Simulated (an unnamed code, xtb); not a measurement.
# Redistribution: C2H5F + C3H10Si → C2H8Si + C3H7F

Species: C2H5F `CCF`, singlet; C3H10Si `CC(C)[SiH3]`, singlet; C2H8Si `CC[SiH3]`, singlet; C3H7F (2-fluoropropane) `CC(C)F`, singlet. The partners trade F for SiH3; both sit on C, so the bond types are kept.

Shapes, held fixed at every level: PBE0-D4/def2-TZVP. Programs: unnamed code, xtb 6.7.1. The zero-point and thermal change to 298 K, harmonic and unscaled (PBE0-D4/def2-TZVP), is -1.1 kJ/mol.

| level | kind | ΔH(298 K) (kJ/mol) | less CCSD(T)/CBS estimate |
| --- | --- | --- | --- |
| GFN1-xTB | semi-empirical | -22.7 | -0.6 |
| HF/def2-SVP | Hartree–Fock | -26.0 | -3.9 |
| r2SCAN-D4/def2-TZVPP | meta-GGA | -24.7 | -2.6 |
| B3LYP-D4/def2-TZVPP | global hybrid | -21.6 | +0.5 |
| BHLYP-D4/def2-TZVPP | global hybrid | -22.5 | -0.4 |
| MP2/def2-SVP | perturbation theory | -20.9 | +1.2 |
| CCSD/def2-TZVPP | coupled cluster or CI | -22.2 | -0.1 |
| CCSD(T)/CBS estimate | coupled cluster or CI | -22.1 | 0.0 |

The highest level, CCSD(T)/CBS estimate, gives ΔH(298 K) = -22.1 kJ/mol; the levels span -26.0 to -20.9. The column of differences is taken from that level and isn't an error. No measured value is set beside it here. The CBS estimate extrapolates MP2 from def2-TZVPP and def2-QZVPP and adds CCSD(T) − MP2 in the triple-zeta set, cores frozen.

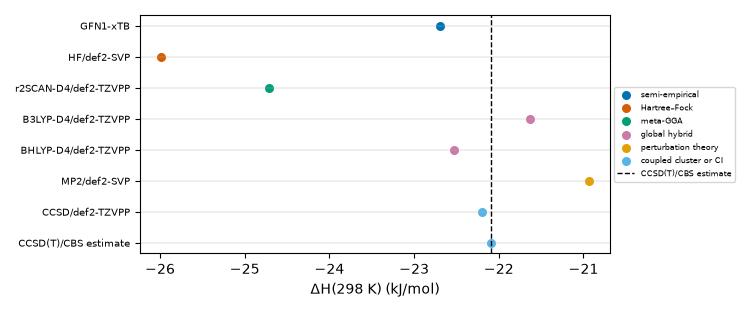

The values of the table, level by level.

Timing: PBE0-D4/def2-TZVP vibrational analysis in the unnamed code (4 runs, 8 to 14 atoms), 30 s to 2.5 min each on 2 to 4 threads. Each time covers all that its run computed. Some hosts were shared, and the unnamed code was a development build.
